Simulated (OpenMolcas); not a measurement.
**One shape, several levels: B2H4F2 (diborane 1,2-di F)**

Aim: a comparison of 6 runs (HF/3-21G, HF/def2-SVP, BP86/MIDI, TPSS/4-31G, B3LYP/6-31G*, MP2/pcseg-1) of B2H4F2 (diborane 1,2-di F). 

The results are computed with OpenMolcas 26.06.

4 further runs of the same task are left out: 4 set aside as unsound or not needed.

**1. Starting point**

The species is B2H4F2 (8 atoms), meant as a singlet with charge 0. Geometry: relaxed at GFN2-xTB.

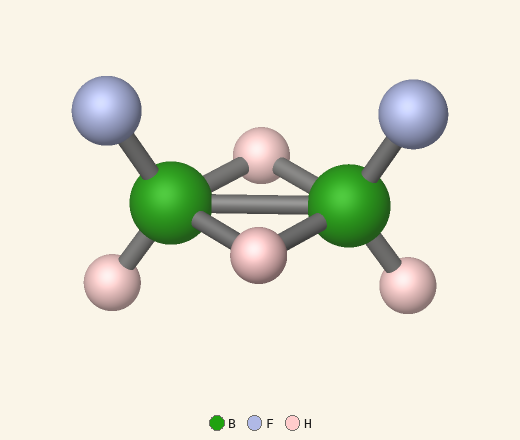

The structure, seen from a chosen angle (boron green, fluorine light blue, hydrogen pink).

**2. Energy and gradient at HF/3-21G (run 1)**

The input, job.input:

```
&GATEWAY
 BasLib=$CurrDir
 Coord
 8
 angstrom
 B        0.900280       0.135600       0.220540
 F        1.577350      -0.870490       0.774860
 H        1.468510       1.149340       0.064650
 H       -0.279410       0.344870       0.872020
 B       -0.901660      -0.069840      -0.243330
 F       -1.523610      -1.233090      -0.048610
 H       -1.518140       0.797180      -0.736440
 H        0.276680      -0.253560      -0.903690
 Basis=3-21G
 Group=NoSym

&SEWARD

&SCF
 Thresholds=1e-10 1e-07 1e-07 1e-05
 PrOrbitals=1 1

&ALASKA
```

The basis set 3-21G is read from a file made from the Basis Set Exchange's data (not shown).

Launch:

```
$ export MOLCAS_MEM=1860
$ pymolcas job.input > job.log
```

The program printed:

```text
--- Start Module: gateway ---
[...]
--- Stop Module: gateway /rc=_RC_ALL_IS_WELL_ ---
[...]
      Basis functions           44
[...]
--- Start Module: scf ---
[...]
       Convergence after  12 Iterations
[...]
::    Total SCF energy                               -249.2772284991
[...]
      Total spin, S                                     0.0000000000
[...]
      Total electronic charge=   32.000000
      Total            charge=   -0.000000
[...]
      Dipole Moment (debye):
      Origin of the operator (angstrom)=    0.0149   -0.5806    0.2004
                   X= -4.6420E-02               Y=  1.9240E+00               Z= -6.6426E-01           Total=  2.0360E+00
      Quadrupole Moment (debye*angstrom):
[...]
--- Stop Module: scf /rc=_RC_ALL_IS_WELL_ ---
--- Start Module: alaska ---
[...]
 *              Molecular gradients               *
 **************************************************
  Irreducible representation: a
 ------------------------------------------------------------------------------------------
                              X                       Y                       Z
 ------------------------------------------------------------------------------------------
  B1                2.43712746315169E-02   -7.80363643004378E-03    9.80970367775980E-03
  F2               -1.23927763707421E-02    2.46428371104850E-02   -1.23474594671498E-02
  H3                8.18962922306143E-03   -6.23798481989279E-03    4.42346834469171E-03
  H4               -2.64170507432443E-03   -6.32989103032977E-03    9.44525848826849E-03
  B5               -2.37195061078932E-02   -1.32500920877279E-02   -2.59750683811943E-03
  F6                1.11419468587286E-02    2.76514972659623E-02   -5.63615495539849E-03
  H7               -7.87066824563842E-03   -8.01912794941195E-03    5.01721416340972E-04
  H8                2.92180508533779E-03   -1.06536020590813E-02   -3.59903066636869E-03
[...]
--- Stop Module: alaska /rc=_RC_ALL_IS_WELL_ ---
[...]
```

Run time: 2.2 s. Hardware: 1 thread of Arm Neoverse V1, shared host; peak memory 0.38 GiB.

**3. Energy and forces at HF/def2-SVP (run 2)**

The input, job.input:

```
&GATEWAY
 BasLib = $CurrDir
 BasisSet
 B.def2-SVP....
 B1 0.900280 0.135600 0.220540 angstrom
 B5 -0.901660 -0.069840 -0.243330 angstrom
 End of Basis
 BasisSet
 F.def2-SVP....
 F2 1.577350 -0.870490 0.774860 angstrom
 F6 -1.523610 -1.233090 -0.048610 angstrom
 End of Basis
 BasisSet
 H.def2-SVP....
 H3 1.468510 1.149340 0.064650 angstrom
 H4 -0.279410 0.344870 0.872020 angstrom
 H7 -1.518140 0.797180 -0.736440 angstrom
 H8 0.276680 -0.253560 -0.903690 angstrom
 End of Basis

&SEWARD

&SCF
 Thresholds = 1e-10 1e-07 1e-07 1e-05
 PrOrbitals = 1 1

&ALASKA
```

The basis set def2-SVP is read from a file made from the Basis Set Exchange's data (not shown).

Launch:

```
$ export MOLCAS_MEM=1860
$ pymolcas job.input > job.log
```

The program printed:

```text
--- Start Module: gateway ---
[...]
--- Stop Module: gateway /rc=_RC_ALL_IS_WELL_ ---
[...]
      Basis functions           76
[...]
--- Start Module: scf ---
[...]
       Convergence after  12 Iterations
[...]
::    Total SCF energy                               -250.4478353824
[...]
      Total spin, S                                     0.0000000000
[...]
      Total electronic charge=   32.000000
      Total            charge=   -0.000000
[...]
      Dipole Moment (debye):
      Origin of the operator (angstrom)=    0.0149   -0.5806    0.2004
                   X= -4.4760E-02               Y=  1.8520E+00               Z= -6.3940E-01           Total=  1.9598E+00
      Quadrupole Moment (debye*angstrom):
[...]
--- Stop Module: scf /rc=_RC_ALL_IS_WELL_ ---
[...]
--- Start Module: alaska ---
[...]
 *              Molecular gradients               *
 **************************************************
  Irreducible representation: a
 ------------------------------------------------------------------------------------------
                              X                       Y                       Z
 ------------------------------------------------------------------------------------------
  B1                9.93633083756973E-03    1.69200546509618E-02   -4.01840622402383E-03
  B5               -1.06346239930433E-02    1.53583800818309E-02   -7.18870438758312E-03
  F2                5.93280246405925E-03    1.18455152103181E-03    1.42536850289421E-03
  F6               -5.88072562380049E-03   -1.08210416090770E-04   -1.72561616817879E-03
  H3                2.04921732606156E-03   -1.26362162388536E-02    4.74620852984942E-03
  H4               -7.78642474345226E-04   -4.49817611163539E-03   -3.65251584925730E-04
  H7               -1.44331976936685E-03   -1.29678482478588E-02    4.09339195364922E-03
  H8                8.18961232838089E-04   -3.25253523939589E-03    3.03300937830731E-03
[...]
--- Stop Module: alaska /rc=_RC_ALL_IS_WELL_ ---
[...]
```

Run time: 5.1 s. Hardware: 1 thread of Arm Neoverse V1, shared host; peak memory 0.43 GiB.

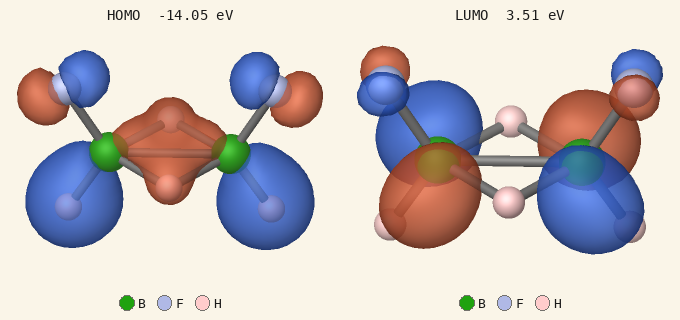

Frontier orbitals of this run, surfaces at ±0.2 Å^-3/2.

**4. A single-point energy at BP86/MIDI (RICD fitting, PCM heptane) (run 3)**

The input, job.input:

```
&GATEWAY
  BASLIB
  $CurrDir
  BASISSET
  B.MIDI....
  B1 0.900280 0.135600 0.220540 angstrom
  B5 -0.901660 -0.069840 -0.243330 angstrom
  End of Basis
  BASISSET
  F.MIDI....
  F2 1.577350 -0.870490 0.774860 angstrom
  F6 -1.523610 -1.233090 -0.048610 angstrom
  End of Basis
  BASISSET
  H.MIDI....
  H3 1.468510 1.149340 0.064650 angstrom
  H4 -0.279410 0.344870 0.872020 angstrom
  H7 -1.518140 0.797180 -0.736440 angstrom
  H8 0.276680 -0.253560 -0.903690 angstrom
  End of Basis
  RICD
  RF-INPUT
  PCM-Model
  Solvent=heptane
  End of RF-Input

&SEWARD

&SCF
  KSDFT
  2
  1.0 GGA_X_B88
  1.0 GGA_C_P86
  PRORBITALS
  1 2
```

The basis set MIDI is read from a file made from the Basis Set Exchange's data (not shown).

Launch:

```
$ export MOLCAS_MEM=1860
$ pymolcas job.input > job.log
```

The program printed:

```text
--- Start Module: gateway ---
[...]
--- Stop Module: gateway /rc=_RC_ALL_IS_WELL_ ---
--- Start Module: seward ---
[...]
      Basis functions           44
--- Stop Module: seward /rc=_RC_ALL_IS_WELL_ ---
--- Start Module: scf ---
[...]
       Convergence after  11 Iterations
[...]
::    Total KS-DFT energy                            -250.4097157235
[...]
      Total spin, S                                     0.0000000000
[...]
      Total electronic charge=   32.000000
      Total            charge=   -0.000000
[...]
      Dipole Moment (debye):
      Origin of the operator (angstrom)=    0.0149   -0.5806    0.2004
                   X= -2.3361E-02               Y=  1.0243E+00               Z= -3.5395E-01           Total=  1.0840E+00
      Quadrupole Moment (debye*angstrom):
[...]
--- Stop Module: scf /rc=_RC_ALL_IS_WELL_ ---
[...]
```

Wall time 4.8 s (1 thread of Arm Neoverse V1, shared host).

Runs 4 to 5 aren't shown in full; the table further down has their settings and results.

**5. A single-point energy at MP2/pcseg-1 (run 6)**

The input, test.inp:

```
>>> EXPORT MOLCAS_PRINT=2

&GATEWAY
 BasLib = $CurrDir
 Coord
 8
 angstrom
 B        0.900280       0.135600       0.220540
 F        1.577350      -0.870490       0.774860
 H        1.468510       1.149340       0.064650
 H       -0.279410       0.344870       0.872020
 B       -0.901660      -0.069840      -0.243330
 F       -1.523610      -1.233090      -0.048610
 H       -1.518140       0.797180      -0.736440
 H        0.276680      -0.253560      -0.903690
 Basis = pcseg-1
 Group = NoSym

&SEWARD

&SCF
 Thresholds = 1e-10 1e-07 1e-07 1e-05
 PrOrbitals = 1 1

&MBPT2
 Frozen = 4
```

The basis set pcseg-1 is read from a file made from the Basis Set Exchange's data (not shown).

Launch:

```
$ export MOLCAS_MEM=1860
$ pymolcas test.inp > test.log
```

The program printed:

```text
--- Start Module: gateway ---
[...]
--- Stop Module: gateway /rc=_RC_ALL_IS_WELL_ ---
[...]
      Basis functions           76
[...]
--- Start Module: scf ---
[...]
       Convergence after  12 Iterations
[...]
::    Total SCF energy                               -250.5704201739
[...]
      Total spin, S                                     0.0000000000
[...]
      Total electronic charge=   32.000000
      Total            charge=   -0.000000
[...]
      Dipole Moment (debye):
      Origin of the operator (angstrom)=    0.0149   -0.5806    0.2004
                   X= -4.8014E-02               Y=  1.9842E+00               Z= -6.8501E-01           Total=  2.0996E+00
      Quadrupole Moment (debye*angstrom):
[...]
--- Stop Module: scf /rc=_RC_ALL_IS_WELL_ ---
[...]
--- Start Module: mbpt2 ---
[...]
WARNING!
Default frozen orbitals as non valence orbitals is overwritten by user input.
Default values:   4
[...]
       Reference weight ( Cref**2 )         =        0.87153
::    Total MBPT2 energy                             -251.1322958586
[...]
      Total MBPT2 calculations                           0.15      0.19
--- Stop Module: mbpt2 /rc=_RC_ALL_IS_WELL_ ---
[...]
```

It took 4.5 s on 1 thread of Arm Neoverse V1, shared host; peak memory 0.43 GiB.

**6. The series**

| run | level | integral approximation | task | energy (Eh) | dipole moment (D) of the reference | HOMO energy (eV) | LUMO energy (eV) | wall time |
| --- | --- | --- | --- | --- | --- | --- | --- | --- |
| 1 | HF/3-21G | none | gradient | -249.277228 | 2.04 | -13.93 | 3.58 | 2.2 s |
| 2 | HF/def2-SVP | none | gradient | -250.447835 | 1.96 | -14.05 | 3.51 | 5.1 s |
| 3 | BP86/MIDI (RICD fitting, PCM heptane) | RICD | energy | -250.409716 | 1.08 | -7.95 | -1.01 | 4.8 s |
| 4 | TPSS/4-31G (PCM acetone) | none | properties | -251.595085 | 1.78 | -7.94 | -0.70 | 6.3 s |
| 5 | B3LYP/6-31G* (Cartesian functions) | none | gradient | -251.870532 | 1.24 | -9.38 | -0.21 | 24 s |
| 6 | MP2/pcseg-1 | none | energy | -251.132296 | 2.10 | -14.11 | 3.33 | 4.5 s |

**7. What came out**

```
                                          quantity          value
                               run 6: total energy  -251.13230 Eh
         run 6: dipole moment (mean-field density)         2.10 D
        run 6: HOMO energy (Hartree–Fock orbitals)      -14.11 eV
        run 6: LUMO energy (Hartree–Fock orbitals)        3.33 eV
      run 6: HOMO–LUMO gap (Hartree–Fock orbitals)       17.44 eV
run 6: correlation energy (4 core orbitals frozen)     -561.9 mEh
```

Over runs 1, 2, 3, 4, 5 the dipole moment (its size) runs from 1.08 D (BP86/MIDI) to 2.04 D (HF/3-21G). The two ends differ in method and basis and solvent. Over runs 1, 2, 3, 4, 5 the HOMO–LUMO gap runs from 6.94 eV (BP86/MIDI) to 17.56 eV (HF/def2-SVP). Totals of different functionals can't be ranked against each other. All runs together took 47 s, the longest 24 s.
